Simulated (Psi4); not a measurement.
**Single-point calculation, with input and output: BHO₂ (charge +1) (part 1 of 2)**

The run: single-point calculation of BHO₂, charge +1, multiplicity 2. Method and program: OMP2/def2-TZVPP, UHF (Psi4 1.11).

The geometry is that of the parent species in another charge or spin state. The geometry comes from this level: PBE0-D4/def2-TZVP.

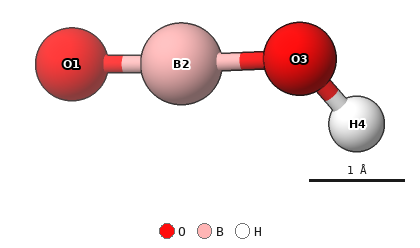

*The structure (ball-and-stick view, seen at an oblique angle; atoms are numbered from 1 in the order of the input).*

Bond lengths as drawn: B–O 1.21 to 1.32 Å and H–O 0.96 Å.

**Input file (run_ase.py)**
```python
import numpy as np
from ase.calculators.psi4 import Psi4
from ase.io import read

a = read('bho2.xyz')
calc = Psi4(atoms=a, method='omp2', basis='def2-TZVPP', memory='1600MB', num_threads=1, charge=1, multiplicity=2, label='psi4-calc', reference='uhf')
calc.psi4.set_options({'puream': True, 'e_convergence': 1e-09, 'd_convergence': 1e-08, 'scf_type': 'pk', 'num_frozen_docc': 3, 'maxiter': 100})
a.calc = calc

print(f'energy: {a.get_potential_energy():.6f} eV')
```

**File bho2.xyz**
```
4
BHO2
O     -1.555100     0.523500     0.428500
B     -0.423900     0.132000     0.248600
O      0.816700    -0.302000     0.108600
H      1.162300    -0.353500    -0.785700
```

Hardware: 1 thread of Intel Xeon (Granite Rapids), 12 GiB of memory available, shared host.

Run as:
```bash
python run_ase.py
```

**The program's output**
```
=> Loading Basis Set <=

    Name: DEF2-TZVPP
    Role: ORBITAL
    Keyword: BASIS

         ---------------------------------------------------------
                                   SCF
                              UHF Reference
                        1 Threads,   1525 MiB Core
         ---------------------------------------------------------

  ==> Geometry <==

    Molecular point group: c1
    Full point group: C1

    Geometry (in Angstrom), charge = 1, multiplicity = 2:

       Center              X                  Y                   Z               Mass
    ------------   -----------------  -----------------  -----------------  -----------------
         O           -1.207289231193     0.418065864451     0.189084827602    15.994914619570
         B           -0.076089231193     0.026565864451     0.009184827602    11.009305360000
         O            1.164510768807    -0.407434135549    -0.130815172398    15.994914619570
         H            1.510110768807    -0.458934135549    -1.025115172398     1.007825032230

  Running in c1 symmetry.

  Rotational constants: A =     25.46246  B =      0.31057  C =      0.30682 [cm^-1]
  Rotational constants: A = 763345.42928  B =   9310.56247  C =   9198.36950 [MHz]
  Nuclear repulsion =   54.005576575383920

  Charge       = 1
  Multiplicity = 2
  Electrons    = 21
  Nalpha       = 11
  Nbeta        = 10

  ==> Algorithm <==

  SCF Algorithm Type is PK.
  DIIS enabled.
  MOM disabled.
  Fractional occupation disabled.
  Guess Type is SAD.
  Energy threshold   = 1.00e-09
  Density threshold  = 1.00e-08
  Integral threshold = 1.00e-12

  ==> Primary Basis <==

  Basis Set: DEF2-TZVPP
    Blend: DEF2-TZVPP
    Number of shells: 39
    Number of basis functions: 107
    Number of Cartesian functions: 123
    Spherical Harmonics?: true
    Max angular momentum: 3

  ==> Integral Setup <==

  Using in-core PK algorithm.
   Calculation information:
      Number of atoms:                   4
      Number of AO shells:              39
      Number of primitives:             68
      Number of atomic orbitals:       123
      Number of basis functions:       107

      Integral cutoff                 1.00e-12
      Number of threads:                 1

  Performing in-core PK
  Using 33391062 doubles for integral storage.
  We computed 283991 shell quartets total.
  Whereas there are 304590 unique shell quartets.

  ==> DiskJK: Disk-Based J/K Matrices <==

    J tasked:                  Yes
    K tasked:                  Yes
    wK tasked:                  No
    Memory [MiB]:             1144
    Schwarz Cutoff:          1E-12

  Minimum eigenvalue in the overlap matrix is 1.4151128591E-04.
  Reciprocal condition number of the overlap matrix is 2.3569503283E-05.
    Using symmetric orthogonalization.

  ==> Pre-Iterations <==

  SCF Guess: Superposition of Atomic Densities via on-the-fly atomic UHF (no occupation information).

   -------------------------
    Irrep   Nso     Nmo
   -------------------------
     A        107     107
   -------------------------
    Total     107     107
   -------------------------

  ==> Iterations <==

                        Total Energy        Delta E     RMS |[F,P]|

   @UHF iter SAD:  -173.95964075055653   -1.73960e+02   0.00000e+00
   @UHF iter   1:  -174.62562556096387   -6.65985e-01   3.95210e-03 ADIIS/DIIS
   @UHF iter   2:  -174.70675151991449   -8.11260e-02   2.86788e-03 ADIIS/DIIS
   @UHF iter   3:  -174.74566042737203   -3.89089e-02   6.94574e-04 ADIIS/DIIS
   @UHF iter   4:  -174.75709151248478   -1.14311e-02   4.62199e-04 ADIIS/DIIS
   @UHF iter   5:  -174.76148317321454   -4.39166e-03   2.55841e-04 ADIIS/DIIS
   @UHF iter   6:  -174.76374862496260   -2.26545e-03   2.03436e-04 ADIIS/DIIS
   @UHF iter   7:  -174.76508327825979   -1.33465e-03   1.24700e-04 ADIIS/DIIS
   @UHF iter   8:  -174.76581343975886   -7.30161e-04   4.66881e-05 DIIS
   @UHF iter   9:  -174.76586860341015   -5.51637e-05   2.50666e-05 DIIS
   @UHF iter  10:  -174.76588393485812   -1.53314e-05   8.24543e-06 DIIS
   @UHF iter  11:  -174.76588515214576   -1.21729e-06   2.59284e-06 DIIS
   @UHF iter  12:  -174.76588529774642   -1.45601e-07   9.71897e-07 DIIS
   @UHF iter  13:  -174.76588531608991   -1.83435e-08   3.58033e-07 DIIS
   @UHF iter  14:  -174.76588531792757   -1.83766e-09   1.72875e-07 DIIS
   @UHF iter  15:  -174.76588531839693   -4.69356e-10   5.07150e-08 DIIS
   @UHF iter  16:  -174.76588531845925   -6.23288e-11   1.54856e-08 DIIS
   @UHF iter  17:  -174.76588531846471   -5.45697e-12   5.52455e-09 DIIS
  Energy and wave function converged.

  ==> Post-Iterations <==

   @Spin Contamination Metric:   9.884040283E-03
   @S^2 Expected:                7.500000000E-01
   @S^2 Observed:                7.598840403E-01
   @S   Expected:                5.000000000E-01
   @S   Observed:                5.000000000E-01

    Orbital Energies [Eh]
    ---------------------

    Alpha Occupied:

       1A    -21.000931     2A    -20.923490     3A     -8.050235
       4A     -1.805902     5A     -1.713096     6A     -1.092876
       7A     -1.048634     8A     -1.047607     9A     -0.966488
      10A     -0.903953    11A     -0.876063

    Alpha Virtual:

      12A     -0.148373    13A     -0.103492    14A     -0.101398
      15A     -0.047371    16A      0.007561    17A      0.013548
      18A      0.054654    19A      0.101434    20A      0.227316
      21A      0.237330    22A      0.280651    23A      0.313243
      24A      0.314988    25A      0.377222    26A      0.421273
      27A      0.463221    28A      0.490380    29A      0.528588
      30A      0.565512    31A      0.593954    32A      0.644075
      33A      0.691341    34A      0.695406    35A      0.757287
      36A      0.767745    37A      0.850366    38A      0.940266
      39A      1.022924    40A      1.148704    41A      1.277405
      42A      1.331109    43A      1.388457    44A      1.547676
      45A      1.560207    46A      1.570054    47A      1.575248
      48A      1.594782    49A      1.651076    50A      1.721407
      51A      1.777573    52A      1.815274    53A      1.887353
      54A      1.938660    55A      2.000799    56A      2.105394
      57A      2.187788    58A      2.295031    59A      2.352311
      60A      2.401695    61A      2.487054    62A      2.505101
      63A      2.759358    64A      2.887137    65A      2.954672
      66A      3.007226    67A      3.070326    68A      3.145289
      69A      3.150155    70A      3.375778    71A      3.408507
      72A      3.423150    73A      3.670906    74A      3.975110
      75A      4.077118    76A      4.082354    77A      4.260354
      78A      4.392448    79A      4.506742    80A      4.940721
      81A      5.162210    82A      5.163298    83A      5.345424
      84A      5.413885    85A      5.576270    86A      5.596051
      87A      5.754219    88A      5.869088    89A      5.934551
      90A      5.973266    91A      6.422806    92A      6.426693
      93A      6.624586    94A      6.671864    95A      6.725377
      96A      6.766146    97A      6.771446    98A      6.797840
      99A      6.909195   100A      7.001645   101A      7.126999
     102A      7.302917   103A      7.477831   104A      7.622807
     105A     17.268052   106A     44.818977   107A     45.032611

    Beta Occupied:

       1A    -20.964221     2A    -20.919142     3A     -8.052143
       4A     -1.702302     5A     -1.656513     6A     -1.090355
       7A     -1.001790     8A     -0.940808     9A     -0.879965
      10A     -0.855175

    Beta Virtual:

      11A     -0.329210    12A     -0.144957    13A     -0.099753
      14A     -0.045307    15A     -0.031915    16A      0.007382
      17A      0.036737    18A      0.054353    19A      0.106542
      20A      0.229927    21A      0.240671    22A      0.281975
      23A      0.318721    24A      0.349956    25A      0.381758
      26A      0.426565    27A      0.494497    28A      0.508930
      29A      0.532186    30A      0.576134    31A      0.625869
      32A      0.645719    33A      0.697220    34A      0.699440
      35A      0.755412    36A      0.772173    37A      0.867890
      38A      0.946233    39A      1.026374    40A      1.157599
      41A      1.325645    42A      1.347221    43A      1.425255
      44A      1.555947    45A      1.563457    46A      1.579208
      47A      1.593072    48A      1.599872    49A      1.651558
      50A      1.756323    51A      1.783939    52A      1.833502
      53A      1.894483    54A      1.946866    55A      2.020122
      56A      2.111442    57A      2.202699    58A      2.336099
      59A      2.362804    60A      2.404986    61A      2.516736
      62A      2.544300    63A      2.763179    64A      2.892429
      65A      2.998742    66A      3.026210    67A      3.091025
      68A      3.152526    69A      3.190950    70A      3.378230
      71A      3.410690    72A      3.424537    73A      3.671706
      74A      3.975800    75A      4.078881    76A      4.086453
      77A      4.272835    78A      4.403186    79A      4.514854
      80A      4.942614    81A      5.219980    82A      5.220729
      83A      5.372374    84A      5.441047    85A      5.599356
      86A      5.615542    87A      5.787206    88A      5.882950
      89A      5.964514    90A      5.986187    91A      6.501589
      92A      6.508994    93A      6.649412    94A      6.687179
      95A      6.732454    96A      6.781783    97A      6.801225
      98A      6.813818    99A      6.922420   100A      7.031917
     101A      7.131247   102A      7.320308   103A      7.480222
     104A      7.625711   105A     17.267598   106A     44.839260
     107A     45.035901

    Final Occupation by Irrep:
              A
    DOCC [    10 ]
    SOCC [     1 ]
    NA   [    11 ]
    NB   [    10 ]

  @UHF Final Energy:  -174.76588531846471

   => Energetics <=

    Nuclear Repulsion Energy =             54.0055765753839196
    One-Electron Energy =                -340.0512356148532831
    Two-Electron Energy =                 111.2797737210046165
    Total Energy =                       -174.7658853184647114

  UHF NO Occupations:
  HONO-2 :    9  A 1.9984211
  HONO-1 :   10  A 1.9979392
  HONO-0 :   11  A 1.0000000
  LUNO+0 :   12  A 0.0020608
  LUNO+1 :   13  A 0.0015789
  LUNO+2 :   14  A 0.0010555
  LUNO+3 :   15  A 0.0002067

Computation Completed

Properties will be evaluated at   0.000000,   0.000000,   0.000000 [a0]

Properties computed using the SCF density matrix

 Multipole Moments:

 ------------------------------------------------------------------------------------
     Multipole            Electronic (a.u.)      Nuclear  (a.u.)        Total (a.u.)
 ------------------------------------------------------------------------------------

 L = 1.  Multiply by 2.5417464519 to convert [e a0] to [Debye]
 Dipole X            :         -1.1780441            1.4880401            0.3099960
 Dipole Y            :          0.4032608           -0.4555203           -0.0522595
 Dipole Z            :          0.2419276           -0.9694934           -0.7275657
 Magnitude           :                                                    0.7925783

 ------------------------------------------------------------------------------------

	total time  =          4 seconds =       0.07 minutes
  Constructing Basis Sets for DFOCC...

   => Loading Basis Set <=

    Name: (DEF2-TZVPP AUX)
    Role: JKFIT
    Keyword: DF_BASIS_SCF

   => Loading Basis Set <=

    Name: (DEF2-TZVPP AUX)
    Role: RIFIT
    Keyword: DF_BASIS_CC
```

Time and hardware: the Psi4 run behind this (4 atoms in its input) took 44 s (wall time) on one thread of Intel Xeon 6975P-C (Granite Rapids). The machine was shared, so the time is rough.
